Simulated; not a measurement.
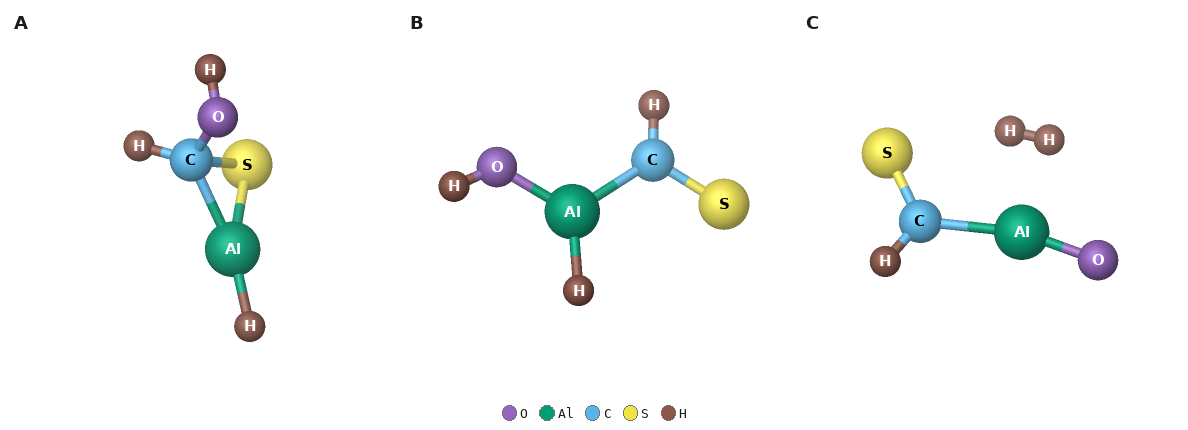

3 stationary structures of one formula. Geometries: PBE0-D4/def2-TZVP. Electronic energies: RHF-CCSD(T) (frozen core)/def2-TZVPP, without zero-point energy. No frequency run is at hand to confirm each as a minimum. Each is one conformer, not always the lowest.

Rank them by energy, lowest first.

Answer. B is lowest (Cs); A lies 122.6 kJ/mol above it (C1), C lies 250.6 kJ/mol above it (Cs).

Run times: 3 timed runs behind this (CCSD(T)/def2-TZVPP; inputs of 7 atoms) needed 43 to 52 s of wall time each, on 2 threads of Arm Neoverse V1. The hosts were shared, and the program was a development build.
